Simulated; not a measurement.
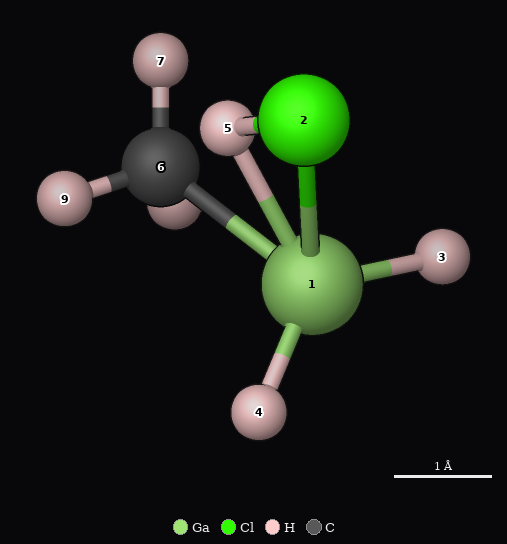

The input geometry (ball-and-stick view, seen at a tilt; atoms are numbered from 1 in the order of the input). Sticks mark near contacts. Bond lengths as drawn: Cl–Ga 2.52 Å, Cl–H 1.50 Å, C–Ga 2.11 Å, C–H 1.10 to 1.11 Å and Ga–H 1.55 to 1.93 Å.

**CH6ClGa: molecular dynamics (part 1 of 4)**

- system: CH6ClGa
- method: RKS CAM-B3LYP/def2-SVP

It belongs to a series of runs on one base structure; here: dynamics from the highest image of the converged band. Figures and captions count atoms from 1; the log counts them from 0 in places.

### Input file
```yaml
crystal:
  periodic: [false, false, false]
  atoms:
    - { symbol: Ga, position_ang: [-1.002581, -0.028045, -0.608368] }
    - { symbol: Cl, position_ang: [-0.9278, -1.634346, 1.337083] }
    - { symbol: H, position_ang: [-0.954121, -0.938812, -1.865182] }
    - { symbol: H, position_ang: [-2.01975, 1.076747, -0.215353] }
    - { symbol: H, position_ang: [0.108683, -0.686877, 0.823631] }
    - { symbol: C, position_ang: [0.919239, 0.422133, 0.128135] }
    - { symbol: H, position_ang: [1.726527, -0.290582, 0.364782] }
    - { symbol: H, position_ang: [1.230041, 0.853753, -0.840788] }
    - { symbol: H, position_ang: [0.919765, 1.22603, 0.876159] }
basis:
  gaussian: { orbitals: def2-SVP }
hamiltonian:
  xc: cam_b3lyp
md:
  timestep: 0.5
  n_steps: 200
  ensemble: nve
  temperature: 100.0
  initial_velocities: maxwell_boltzmann
  seed: 9357
```

Command:
```bash
dft run input.yaml --threads 2 --pin off --max-ram 3072MiB --backend cpu --events-out ev --progress --plain --runs-dir out
```

### What the program printed
```
Engine: dft, x86_64-unknown-linux-gnu
Functional definition: CAM-B3LYP
  parameter alpha = 0.19
  parameter beta = 0.46
  parameter omega = 0.33/bohr
  parameter ac = 0.81
  exchange = (1 - alpha - beta)*b88_x + beta*b88_x_sr(omega) + alpha*exact_x + beta*exact_x_lr(omega)
  correlation = (1 - ac)*vwn5_c + ac*lyp_c
1002 factors; integrals over basis functions are off by at most 2.9e-4 eV
313 factors; integrals over basis functions are off by at most 8.0e-7 eV
mean field evaluation 1: about -66022.7585 eV, gradient 4.0e1 eV
mean field evaluation 2: about -66022.9615 eV, gradient 3.9e1 eV
mean field evaluation 4: about -66026.0726 eV, gradient 9.8e-1 eV
mean field evaluation 8: about -66026.0789 eV, gradient 1.3e-2 eV
mean field -66026.07893820 eV, -2426.4136468951 hartree, gradient 8.5e-6 eV, S^2 0.000000; 0 other end points of the search recorded, 0 dependent functions left out
the calculation of the forces begins
reference -66026.07905674 eV, -2426.4136512515 hartree; 30, 30 occupied and 64, 64 virtual orbitals, 1002 factors
md step     0: t =     0.00 fs  T =   100.0 K  F+E_penalty+E_count = -66026.07893820 eV  E_kin = 0.090482 eV  conserved = -66025.98845620 eV  (26 SCF iters)
these checks for a lower state are left out or cut short: starts, cluster_reference, orbital_swaps, neighbouring_geometries, increment
1002 factors; integrals over basis functions are off by at most 2.9e-4 eV
313 factors; integrals over basis functions are off by at most 8.0e-7 eV
mean field evaluation 16: about -66026.0720 eV, gradient 5.1e-1 eV
mean field -66026.07775858 eV, -2426.4136035450 hartree, gradient 1.0e-5 eV, S^2 0.000000; 0 other end points of the search recorded, 0 dependent functions left out
the calculation of the forces begins
reference -66026.07787727 eV, -2426.4136079067 hartree; 30, 30 occupied and 64, 64 virtual orbitals, 1002 factors
md step     1: t =     0.50 fs  T =    98.7 K  F+E_penalty+E_count = -66026.07775858 eV  E_kin = 0.089319 eV  conserved = -66025.98843945 eV  (25 SCF iters)
[... from here on the SCF iterations and repeated set-up lines of each step are left out, up to the last step ...]
md step     2: t =     1.00 fs  T =    95.4 K  F+E_penalty+E_count = -66026.07470338 eV  E_kin = 0.086308 eV  conserved = -66025.98839536 eV  (25 SCF iters)
md step     3: t =     1.50 fs  T =    90.8 K  F+E_penalty+E_count = -66026.07046621 eV  E_kin = 0.082128 eV  conserved = -66025.98833794 eV  (25 SCF iters)
md step     4: t =     2.00 fs  T =    85.8 K  F+E_penalty+E_count = -66026.06595403 eV  E_kin = 0.077671 eV  conserved = -66025.98828316 eV  (24 SCF iters)
md step     5: t =     2.50 fs  T =    81.5 K  F+E_penalty+E_count = -66026.06203137 eV  E_kin = 0.073786 eV  conserved = -66025.98824520 eV  (24 SCF iters)
md step     6: t =     3.00 fs  T =    78.5 K  F+E_penalty+E_count = -66026.05929942 eV  E_kin = 0.071067 eV  conserved = -66025.98823196 eV  (25 SCF iters)
md step     7: t =     3.50 fs  T =    77.1 K  F+E_penalty+E_count = -66026.05796911 eV  E_kin = 0.069725 eV  conserved = -66025.98824391 eV  (25 SCF iters)
md step     8: t =     4.00 fs  T =    76.9 K  F+E_penalty+E_count = -66026.05785227 eV  E_kin = 0.069578 eV  conserved = -66025.98827447 eV  (25 SCF iters)
md step     9: t =     4.50 fs  T =    77.5 K  F+E_penalty+E_count = -66026.05846636 eV  E_kin = 0.070155 eV  conserved = -66025.98831179 eV  (25 SCF iters)
md step    10: t =     5.00 fs  T =    78.3 K  F+E_penalty+E_count = -66026.05922271 eV  E_kin = 0.070881 eV  conserved = -66025.98834189 eV  (25 SCF iters)
md step    11: t =     5.50 fs  T =    78.8 K  F+E_penalty+E_count = -66026.05964794 eV  E_kin = 0.071295 eV  conserved = -66025.98835252 eV  (25 SCF iters)
md step    12: t =     6.00 fs  T =    78.7 K  F+E_penalty+E_count = -66026.05957681 eV  E_kin = 0.071240 eV  conserved = -66025.98833706 eV  (25 SCF iters)
md step    13: t =     6.50 fs  T =    78.4 K  F+E_penalty+E_count = -66026.05925378 eV  E_kin = 0.070956 eV  conserved = -66025.98829757 eV  (25 SCF iters)
md step    14: t =     7.00 fs  T =    78.5 K  F+E_penalty+E_count = -66026.05929796 eV  E_kin = 0.071053 eV  conserved = -66025.98824506 eV  (25 SCF iters)
md step    15: t =     7.50 fs  T =    79.9 K  F+E_penalty+E_count = -66026.06052850 eV  E_kin = 0.072332 eV  conserved = -66025.98819624 eV  (25 SCF iters)
md step    16: t =     8.00 fs  T =    83.5 K  F+E_penalty+E_count = -66026.06370602 eV  E_kin = 0.075540 eV  conserved = -66025.98816630 eV  (25 SCF iters)
md step    17: t =     8.50 fs  T =    89.7 K  F+E_penalty+E_count = -66026.06929882 eV  E_kin = 0.081137 eV  conserved = -66025.98816206 eV  (25 SCF iters)
md step    18: t =     9.00 fs  T =    98.6 K  F+E_penalty+E_count = -66026.07738440 eV  E_kin = 0.089207 eV  conserved = -66025.98817695 eV  (25 SCF iters)
md step    19: t =     9.50 fs  T =   110.0 K  F+E_penalty+E_count = -66026.08774805 eV  E_kin = 0.099554 eV  conserved = -66025.98819453 eV  (27 SCF iters)
md step    20: t =    10.00 fs  T =   123.7 K  F+E_penalty+E_count = -66026.10013986 eV  E_kin = 0.111945 eV  conserved = -66025.98819517 eV  (26 SCF iters)
md step    21: t =    10.50 fs  T =   139.7 K  F+E_penalty+E_count = -66026.11458072 eV  E_kin = 0.126416 eV  conserved = -66025.98816501 eV  (26 SCF iters)
md step    22: t =    11.00 fs  T =   158.6 K  F+E_penalty+E_count = -66026.13158336 eV  E_kin = 0.143482 eV  conserved = -66025.98810169 eV  (26 SCF iters)
md step    23: t =    11.50 fs  T =   181.4 K  F+E_penalty+E_count = -66026.15219491 eV  E_kin = 0.164177 eV  conserved = -66025.98801780 eV  (26 SCF iters)
md step    24: t =    12.00 fs  T =   209.9 K  F+E_penalty+E_count = -66026.17782189 eV  E_kin = 0.189884 eV  conserved = -66025.98793836 eV  (26 SCF iters)
md step    25: t =    12.50 fs  T =   245.3 K  F+E_penalty+E_count = -66026.20985894 eV  E_kin = 0.221960 eV  conserved = -66025.98789941 eV  (26 SCF iters)
md step    26: t =    13.00 fs  T =   288.7 K  F+E_penalty+E_count = -66026.24915616 eV  E_kin = 0.261210 eV  conserved = -66025.98794621 eV  (26 SCF iters)
md step    27: t =    13.50 fs  T =   339.6 K  F+E_penalty+E_count = -66026.29536738 eV  E_kin = 0.307238 eV  conserved = -66025.98812933 eV  (26 SCF iters)
md step    28: t =    14.00 fs  T =   395.4 K  F+E_penalty+E_count = -66026.34624199 eV  E_kin = 0.357745 eV  conserved = -66025.98849724 eV  (26 SCF iters)
md step    29: t =    14.50 fs  T =   450.8 K  F+E_penalty+E_count = -66026.39700136 eV  E_kin = 0.407930 eV  conserved = -66025.98907182 eV  (26 SCF iters)
md step    30: t =    15.00 fs  T =   497.7 K  F+E_penalty+E_count = -66026.44016466 eV  E_kin = 0.450363 eV  conserved = -66025.98980192 eV  (26 SCF iters)
md step    31: t =    15.50 fs  T =   526.1 K  F+E_penalty+E_count = -66026.46651501 eV  E_kin = 0.476017 eV  conserved = -66025.99049779 eV  (26 SCF iters)
md step    32: t =    16.00 fs  T =   527.5 K  F+E_penalty+E_count = -66026.46809167 eV  E_kin = 0.477291 eV  conserved = -66025.99080074 eV  (26 SCF iters)
md step    33: t =    16.50 fs  T =   500.8 K  F+E_penalty+E_count = -66026.44344174 eV  E_kin = 0.453132 eV  conserved = -66025.99030953 eV  (26 SCF iters)
md step    34: t =    17.00 fs  T =   457.6 K  F+E_penalty+E_count = -66026.40300693 eV  E_kin = 0.414055 eV  conserved = -66025.98895211 eV  (26 SCF iters)
md step    35: t =    17.50 fs  T =   422.1 K  F+E_penalty+E_count = -66026.36926485 eV  E_kin = 0.381901 eV  conserved = -66025.98736402 eV  (27 SCF iters)
md step    36: t =    18.00 fs  T =   420.1 K  F+E_penalty+E_count = -66026.36679885 eV  E_kin = 0.380146 eV  conserved = -66025.98665251 eV  (27 SCF iters)
md step    37: t =    18.50 fs  T =   463.0 K  F+E_penalty+E_count = -66026.40633666 eV  E_kin = 0.418930 eV  conserved = -66025.98740641 eV  (27 SCF iters)
md step    38: t =    19.00 fs  T =   538.7 K  F+E_penalty+E_count = -66026.47653053 eV  E_kin = 0.487469 eV  conserved = -66025.98906145 eV  (27 SCF iters)
md step    39: t =    19.50 fs  T =   620.5 K  F+E_penalty+E_count = -66026.55198252 eV  E_kin = 0.561474 eV  conserved = -66025.99050823 eV  (27 SCF iters)
md step    40: t =    20.00 fs  T =   683.3 K  F+E_penalty+E_count = -66026.60935056 eV  E_kin = 0.618263 eV  conserved = -66025.99108785 eV  (26 SCF iters)
md step    41: t =    20.50 fs  T =   714.9 K  F+E_penalty+E_count = -66026.63768254 eV  E_kin = 0.646840 eV  conserved = -66025.99084267 eV  (26 SCF iters)
md step    42: t =    21.00 fs  T =   716.8 K  F+E_penalty+E_count = -66026.63868740 eV  E_kin = 0.648538 eV  conserved = -66025.99014893 eV  (27 SCF iters)
md step    43: t =    21.50 fs  T =   698.8 K  F+E_penalty+E_count = -66026.62161275 eV  E_kin = 0.632260 eV  conserved = -66025.98935258 eV  (26 SCF iters)
md step    44: t =    22.00 fs  T =   673.5 K  F+E_penalty+E_count = -66026.59803451 eV  E_kin = 0.609386 eV  conserved = -66025.98864884 eV  (26 SCF iters)
md step    45: t =    22.50 fs  T =   652.7 K  F+E_penalty+E_count = -66026.57864461 eV  E_kin = 0.590532 eV  conserved = -66025.98811309 eV  (27 SCF iters)
md step    46: t =    23.00 fs  T =   645.5 K  F+E_penalty+E_count = -66026.57181977 eV  E_kin = 0.584058 eV  conserved = -66025.98776131 eV  (27 SCF iters)
md step    47: t =    23.50 fs  T =   658.2 K  F+E_penalty+E_count = -66026.58315763 eV  E_kin = 0.595567 eV  conserved = -66025.98759109 eV  (27 SCF iters)
md step    48: t =    24.00 fs  T =   693.8 K  F+E_penalty+E_count = -66026.61537927 eV  E_kin = 0.627780 eV  conserved = -66025.98759946 eV  (27 SCF iters)
md step    49: t =    24.50 fs  T =   752.1 K  F+E_penalty+E_count = -66026.66831434 eV  E_kin = 0.680525 eV  conserved = -66025.98778901 eV  (28 SCF iters)
md step    50: t =    25.00 fs  T =   829.7 K  F+E_penalty+E_count = -66026.73886722 eV  E_kin = 0.750700 eV  conserved = -66025.98816702 eV  (28 SCF iters)
md step    51: t =    25.50 fs  T =   919.8 K  F+E_penalty+E_count = -66026.82096065 eV  E_kin = 0.832220 eV  conserved = -66025.98874025 eV  (28 SCF iters)
md step    52: t =    26.00 fs  T =  1012.4 K  F+E_penalty+E_count = -66026.90556013 eV  E_kin = 0.916067 eV  conserved = -66025.98949268 eV  (27 SCF iters)
md step    53: t =    26.50 fs  T =  1095.0 K  F+E_penalty+E_count = -66026.98111657 eV  E_kin = 0.990776 eV  conserved = -66025.99034020 eV  (26 SCF iters)
md step    54: t =    27.00 fs  T =  1153.8 K  F+E_penalty+E_count = -66027.03507343 eV  E_kin = 1.043998 eV  conserved = -66025.99107548 eV  (26 SCF iters)
md step    55: t =    27.50 fs  T =  1178.0 K  F+E_penalty+E_count = -66027.05719150 eV  E_kin = 1.065841 eV  conserved = -66025.99135066 eV  (26 SCF iters)
md step    56: t =    28.00 fs  T =  1164.8 K  F+E_penalty+E_count = -66027.04475489 eV  E_kin = 1.053952 eV  conserved = -66025.99080332 eV  (26 SCF iters)
md step    57: t =    28.50 fs  T =  1125.3 K  F+E_penalty+E_count = -66027.00757925 eV  E_kin = 1.018193 eV  conserved = -66025.98938615 eV  (26 SCF iters)
md step    58: t =    29.00 fs  T =  1083.4 K  F+E_penalty+E_count = -66026.96801555 eV  E_kin = 0.980324 eV  conserved = -66025.98769186 eV  (27 SCF iters)
md step    59: t =    29.50 fs  T =  1066.5 K  F+E_penalty+E_count = -66026.95176287 eV  E_kin = 0.965014 eV  conserved = -66025.98674870 eV  (28 SCF iters)
md step    60: t =    30.00 fs  T =  1089.5 K  F+E_penalty+E_count = -66026.97293883 eV  E_kin = 0.985771 eV  conserved = -66025.98716767 eV  (27 SCF iters)
md step    61: t =    30.50 fs  T =  1145.9 K  F+E_penalty+E_count = -66027.02535743 eV  E_kin = 1.036813 eV  conserved = -66025.98854406 eV  (27 SCF iters)
md step    62: t =    31.00 fs  T =  1213.8 K  F+E_penalty+E_count = -66027.08816722 eV  E_kin = 1.098263 eV  conserved = -66025.98990435 eV  (27 SCF iters)
md step    63: t =    31.50 fs  T =  1270.2 K  F+E_penalty+E_count = -66027.13990420 eV  E_kin = 1.149329 eV  conserved = -66025.99057511 eV  (27 SCF iters)
md step    64: t =    32.00 fs  T =  1302.3 K  F+E_penalty+E_count = -66027.16887256 eV  E_kin = 1.178381 eV  conserved = -66025.99049119 eV  (27 SCF iters)
md step    65: t =    32.50 fs  T =  1309.6 K  F+E_penalty+E_count = -66027.17486881 eV  E_kin = 1.184930 eV  conserved = -66025.98993851 eV  (27 SCF iters)
md step    66: t =    33.00 fs  T =  1299.9 K  F+E_penalty+E_count = -66027.16537005 eV  E_kin = 1.176137 eV  conserved = -66025.98923281 eV  (27 SCF iters)
md step    67: t =    33.50 fs  T =  1284.5 K  F+E_penalty+E_count = -66027.15081203 eV  E_kin = 1.162230 eV  conserved = -66025.98858173 eV  (27 SCF iters)
md step    68: t =    34.00 fs  T =  1274.4 K  F+E_penalty+E_count = -66027.14123406 eV  E_kin = 1.153146 eV  conserved = -66025.98808786 eV  (27 SCF iters)
md step    69: t =    34.50 fs  T =  1278.3 K  F+E_penalty+E_count = -66027.14446935 eV  E_kin = 1.156676 eV  conserved = -66025.98779307 eV  (27 SCF iters)
md step    70: t =    35.00 fs  T =  1301.5 K  F+E_penalty+E_count = -66027.16530957 eV  E_kin = 1.177594 eV  conserved = -66025.98771587 eV  (27 SCF iters)
md step    71: t =    35.50 fs  T =  1345.3 K  F+E_penalty+E_count = -66027.20510447 eV  E_kin = 1.217233 eV  conserved = -66025.98787109 eV  (26 SCF iters)
md step    72: t =    36.00 fs  T =  1407.2 K  F+E_penalty+E_count = -66027.26150760 eV  E_kin = 1.273236 eV  conserved = -66025.98827123 eV  (26 SCF iters)
md step    73: t =    36.50 fs  T =  1480.3 K  F+E_penalty+E_count = -66027.32834815 eV  E_kin = 1.339439 eV  conserved = -66025.98890952 eV  (27 SCF iters)
md step    74: t =    37.00 fs  T =  1554.1 K  F+E_penalty+E_count = -66027.39589243 eV  E_kin = 1.406170 eV  conserved = -66025.98972239 eV  (27 SCF iters)
md step    75: t =    37.50 fs  T =  1615.3 K  F+E_penalty+E_count = -66027.45206389 eV  E_kin = 1.461529 eV  conserved = -66025.99053524 eV  (27 SCF iters)
md step    76: t =    38.00 fs  T =  1651.5 K  F+E_penalty+E_count = -66027.48536879 eV  E_kin = 1.494339 eV  conserved = -66025.99102992 eV  (26 SCF iters)
md step    77: t =    38.50 fs  T =  1656.7 K  F+E_penalty+E_count = -66027.48983708 eV  E_kin = 1.499016 eV  conserved = -66025.99082093 eV  (26 SCF iters)
md step    78: t =    39.00 fs  T =  1636.6 K  F+E_penalty+E_count = -66027.47055374 eV  E_kin = 1.480820 eV  conserved = -66025.98973377 eV  (26 SCF iters)
md step    79: t =    39.50 fs  T =  1610.7 K  F+E_penalty+E_count = -66027.44554708 eV  E_kin = 1.457375 eV  conserved = -66025.98817187 eV  (27 SCF iters)
md step    80: t =    40.00 fs  T =  1604.7 K  F+E_penalty+E_count = -66027.43908179 eV  E_kin = 1.451986 eV  conserved = -66025.98709585 eV  (27 SCF iters)
md step    81: t =    40.50 fs  T =  1635.8 K  F+E_penalty+E_count = -66027.46736444 eV  E_kin = 1.480076 eV  conserved = -66025.98728867 eV  (26 SCF iters)
md step    82: t =    41.00 fs  T =  1700.6 K  F+E_penalty+E_count = -66027.52731315 eV  E_kin = 1.538736 eV  conserved = -66025.98857695 eV  (27 SCF iters)
md step    83: t =    41.50 fs  T =  1778.3 K  F+E_penalty+E_count = -66027.59905744 eV  E_kin = 1.609031 eV  conserved = -66025.99002689 eV  (27 SCF iters)
md step    84: t =    42.00 fs  T =  1844.2 K  F+E_penalty+E_count = -66027.65950521 eV  E_kin = 1.668669 eV  conserved = -66025.99083661 eV  (26 SCF iters)
md step    85: t =    42.50 fs  T =  1883.0 K  F+E_penalty+E_count = -66027.69459174 eV  E_kin = 1.703763 eV  conserved = -66025.99082893 eV  (26 SCF iters)
md step    86: t =    43.00 fs  T =  1892.6 K  F+E_penalty+E_count = -66027.70270815 eV  E_kin = 1.712434 eV  conserved = -66025.99027451 eV  (26 SCF iters)
md step    87: t =    43.50 fs  T =  1880.7 K  F+E_penalty+E_count = -66027.69118614 eV  E_kin = 1.701652 eV  conserved = -66025.98953366 eV  (26 SCF iters)
md step    88: t =    44.00 fs  T =  1859.0 K  F+E_penalty+E_count = -66027.67092742 eV  E_kin = 1.682068 eV  conserved = -66025.98885992 eV  (27 SCF iters)
md step    89: t =    44.50 fs  T =  1839.0 K  F+E_penalty+E_count = -66027.65232408 eV  E_kin = 1.663952 eV  conserved = -66025.98837181 eV  (27 SCF iters)
md step    90: t =    45.00 fs  T =  1829.2 K  F+E_penalty+E_count = -66027.64315489 eV  E_kin = 1.655061 eV  conserved = -66025.98809429 eV  (27 SCF iters)
md step    91: t =    45.50 fs  T =  1834.6 K  F+E_penalty+E_count = -66027.64796606 eV  E_kin = 1.659957 eV  conserved = -66025.98800931 eV  (27 SCF iters)
md step    92: t =    46.00 fs  T =  1856.8 K  F+E_penalty+E_count = -66027.66820159 eV  E_kin = 1.680107 eV  conserved = -66025.98809484 eV  (27 SCF iters)
md step    93: t =    46.50 fs  T =  1894.5 K  F+E_penalty+E_count = -66027.70248788 eV  E_kin = 1.714145 eV  conserved = -66025.98834310 eV  (27 SCF iters)
md step    94: t =    47.00 fs  T =  1943.0 K  F+E_penalty+E_count = -66027.74678312 eV  E_kin = 1.758029 eV  conserved = -66025.98875445 eV  (27 SCF iters)
md step    95: t =    47.50 fs  T =  1995.1 K  F+E_penalty+E_count = -66027.79447330 eV  E_kin = 1.805162 eV  conserved = -66025.98931125 eV  (27 SCF iters)
md step    96: t =    48.00 fs  T =  2041.2 K  F+E_penalty+E_count = -66027.83681755 eV  E_kin = 1.846889 eV  conserved = -66025.98992810 eV  (27 SCF iters)
md step    97: t =    48.50 fs  T =  2071.1 K  F+E_penalty+E_count = -66027.86437257 eV  E_kin = 1.873944 eV  conserved = -66025.99042902 eV  (27 SCF iters)
md step    98: t =    49.00 fs  T =  2076.9 K  F+E_penalty+E_count = -66027.86979055 eV  E_kin = 1.879232 eV  conserved = -66025.99055858 eV  (27 SCF iters)
md step    99: t =    49.50 fs  T =  2057.3 K  F+E_penalty+E_count = -66027.85161241 eV  E_kin = 1.861502 eV  conserved = -66025.99011065 eV  (27 SCF iters)
md step   100: t =    50.00 fs  T =  2020.2 K  F+E_penalty+E_count = -66027.81706948 eV  E_kin = 1.827917 eV  conserved = -66025.98915243 eV  (27 SCF iters)
md step   101: t =    50.50 fs  T =  1981.2 K  F+E_penalty+E_count = -66027.78073550 eV  E_kin = 1.792588 eV  conserved = -66025.98814782 eV  (25 SCF iters)
md step   102: t =    51.00 fs  T =  1956.0 K  F+E_penalty+E_count = -66027.75758162 eV  E_kin = 1.769871 eV  conserved = -66025.98771077 eV  (27 SCF iters)
md step   103: t =    51.50 fs  T =  1951.8 K  F+E_penalty+E_count = -66027.75414240 eV  E_kin = 1.766051 eV  conserved = -66025.98809104 eV  (27 SCF iters)
md step   104: t =    52.00 fs  T =  1962.8 K  F+E_penalty+E_count = -66027.76493198 eV  E_kin = 1.775983 eV  conserved = -66025.98894859 eV  (25 SCF iters)
```

Timing: the CAM-B3LYP/def2-SVP dynamics run behind this (9 atoms in its input) took 6.4 min on 2 threads of Intel Xeon Platinum 8488C (Sapphire Rapids), with a peak memory of 0.25 GiB. The host was shared, and the program was a development build.
